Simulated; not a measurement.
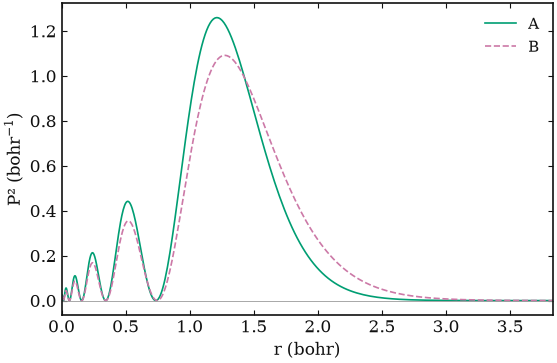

Two charge states of plutonium were computed: Pu¹²⁺ in [Xe] 4f14 5d10 6s1 6p3 (high spin); Pu⁴⁺ in [Xe] 4f14 5d9 5f5 6s2 6p6 (high spin). Computed with the in-house radial solver: scalar-relativistic Kohn-Sham, r2SCAN, spin-polarised, spherical densities, finite nucleus.

The plot shows P² of the 6s up orbital in both runs (large components where relativistic).

Q: Assign A and B.

Answer: A is Pu¹²⁺ in [Xe] 4f14 5d10 6s1 6p3 (high spin) (⟨r⟩ = 1.25 bohr, eigenvalue −224.6 eV); B is Pu⁴⁺ in [Xe] 4f14 5d9 5f5 6s2 6p6 (high spin) (⟨r⟩ = 1.37 bohr, eigenvalue −93.1 eV). Fewer electrons screen less, so the orbital shrinks.

Time and hardware: of two timed runs behind this, the shorter took 0.23 s of wall time and the longer 0.28 s, on one thread (processor not recorded).
